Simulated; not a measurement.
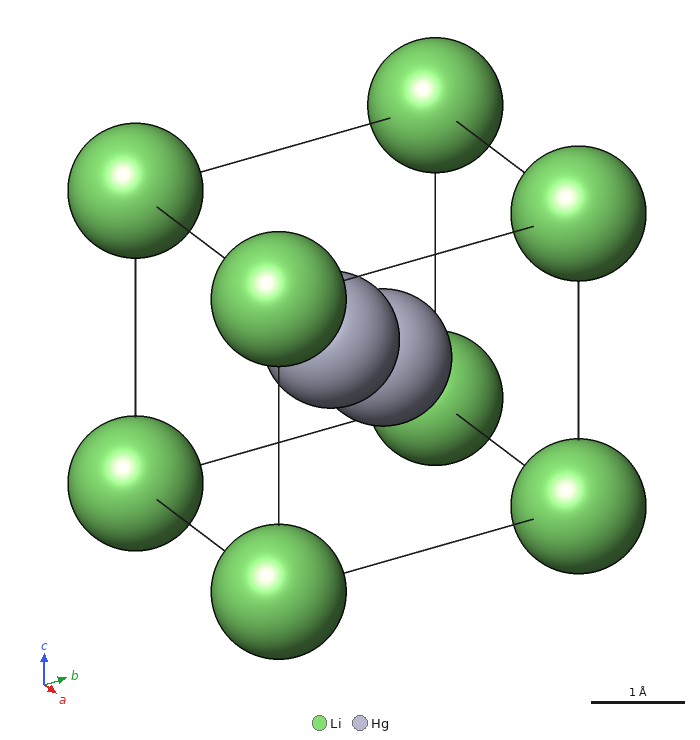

Drawn in the spheres-only manner and seen slightly off an axis. The parallelepiped is the conventional unit cell. Cell: a = 4.87 Å, b = 4.87 Å, c = 3.26 Å, α = 90.00°, β = 90.00°, γ = 120.00°.

Its origin is a structure type filled with these elements by a generator (whether the compound takes this form wasn't checked). Earlier steps of the study may have refined or changed the cell and positions. It was run through an electronic-structure code as a DFT input.

What can be read from this drawing?

Answer. This is LiHg$_{2}$. The structure has P-3m1 (No. 164) symmetry and a primitive hexagonal lattice. Content of the cell: 1 Li, 2 Hg (Z = 1).

Computational set-up: DFT PBE, scalar-relativistic, plane waves, PAW, 420 eV cutoff, k-points on a 12×12×14 grid, Gaussian smearing of 0.1 eV, no spin polarisation.

Is it conducting or gapped at this level?

Answer. A metal: bands cross the Fermi level.

What does a Bader analysis give?

Answer. Li +0.87 e; Hg -0.43 e.

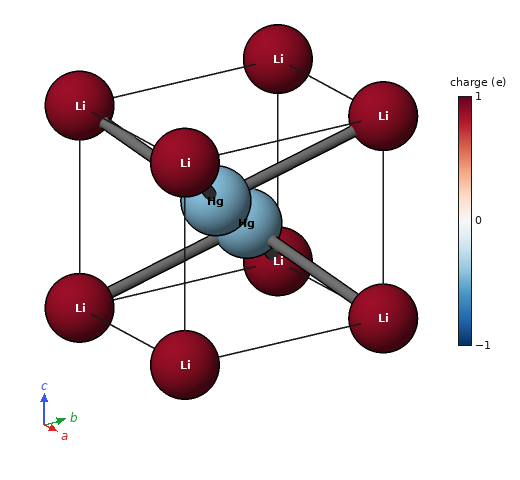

The atoms coloured by those charges. The run's cell of 3 atoms is drawn.

Is this an equilibrium geometry for the method given?

Answer. Yes. All forces vanish to within 0.01 eV/Å. The pressure is 0.0 GPa, close to zero.

Timing: the PBE single point behind this (3 atoms in its input) needed 59 s of wall time on one thread of Arm Neoverse V2, with a peak memory of 0.7 GiB. The command was `dft run input.yaml --threads 1 --pin off --max-ram 2048MiB --backend cpu --events-out ev --progress --plain --runs-dir out`. The host was shared, and the program was a development build.
